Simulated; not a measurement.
# CCuNP (charge +1, triplet): what the fields show

The calculation's input:

```
crystal:
  periodic: [false, false, false]
  atoms:
    - symbol: C
      position_ang: [0.000000, 0.000000, -0.614824]
    - symbol: Cu
      position_ang: [0.000000, 0.000000, 2.385070]
    - symbol: "N"
      position_ang: [0.000000, 0.000000, 0.568235]
    - symbol: P
      position_ang: [0.000000, 0.000000, -2.338482]
basis:
  gaussian:
    orbitals: def2-TZVPD
total_charge: 1
magnetization:
  spin_polarized: true
  initial_magnetization: 2
hamiltonian:
  xc: {name: PBE0}
output: {forces: true, orbitals: {seedname: orbitals}}
```

Launched as:

```sh
dft run input.yaml --threads 1 --pin off --max-ram 2610MiB --events-out events.jsonl --progress --plain --runs-dir runs
```

Geometry: r2SCAN-D4/def2-SVP.

The calculation used isolated molecule in a Gaussian basis; Kohn-Sham density functional theory, functional PBE0.

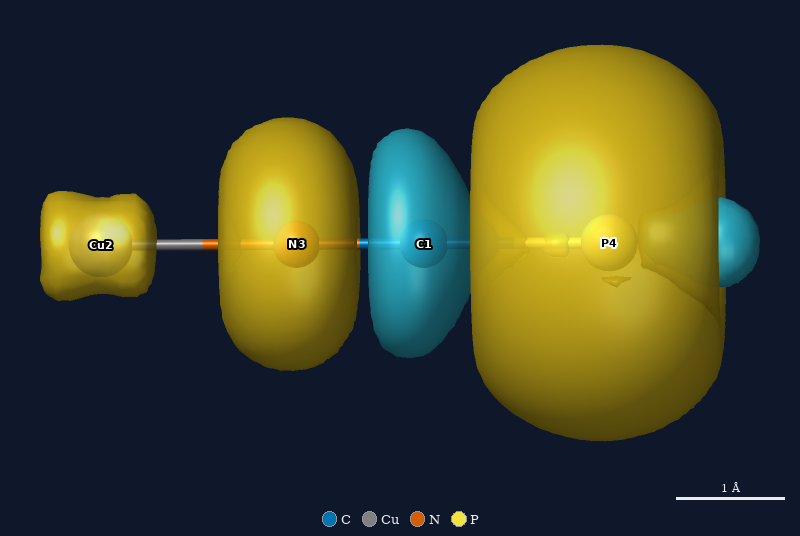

Figure 1. Isosurfaces of the spin density (α minus β) at +0.015 (yellow) and −0.015 e/Å³ (cyan), seen from one side.

**Describe the spin distribution.**

The unpaired spin (2 electrons) lies mostly on P4 (about 1.5) and N3 (about 0.4), in electrons by Hirshfeld's partition.

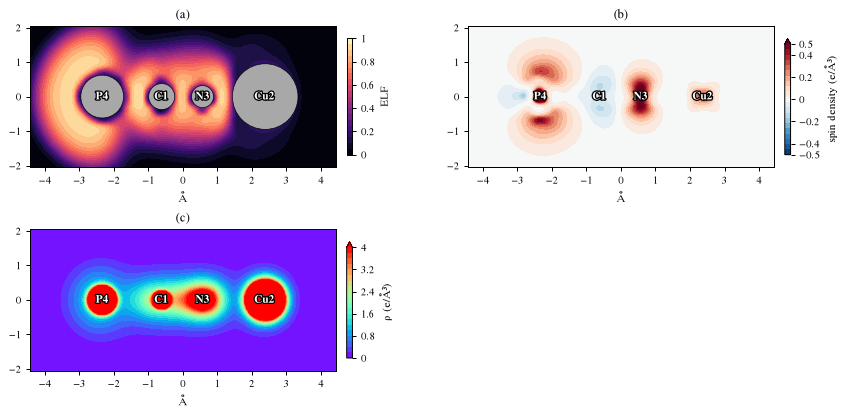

Figure 2. (a) ELF; (b) spin density (α minus β); (c) total electron density on a plane that holds the molecular axis. Grey discs cover the atomic cores in the ELF map.

**Read the bonding off the picture.**

The section cuts through C, Cu, N and P sites. C–N (1.18 Å): ρ at the midpoint is about 3.4 e/Å³; the ELF peaks at about 0.85 between the atoms; a short, multiple covalent bond. C–P (1.72 Å): ρ at the midpoint is about 1.3 e/Å³; the ELF peaks at about 0.90 between the atoms; a covalent bond. Cu–N (1.82 Å): ρ is about 0.84 e/Å³ halfway; the ELF peaks at about 0.90 in the valence shell of N, 0.6 Å from its nucleus, and is about 0.20 at the midpoint. The ELF also peaks beside P4, away from the bonds: non-bonding electrons, paired or unpaired.

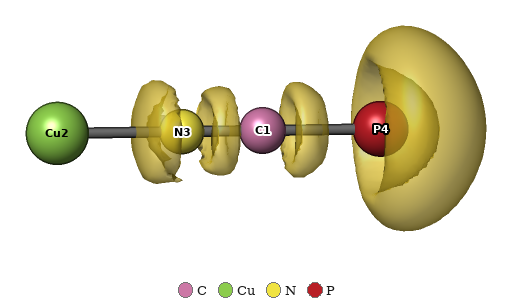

Figure 3. Isosurface of the electron localisation function at 0.8 (yellow), seen from one side. Only the valence region is drawn (cores and ρ < 0.01 e/Å³ removed).

**What do the ELF domains correspond to?**

The ELF exceeds this value in one region between bonded C–N atoms (shared pairs), one region between bonded C–P atoms (shared pairs), one lobe of the valence shell of N pointing towards Cu and one ring or bowl of non-bonding electrons around P.

The run behind this (4 atoms in its input) took 15 s of wall time on one thread of Arm Neoverse V1. The host was shared, so the time is rough. The program was a development build.
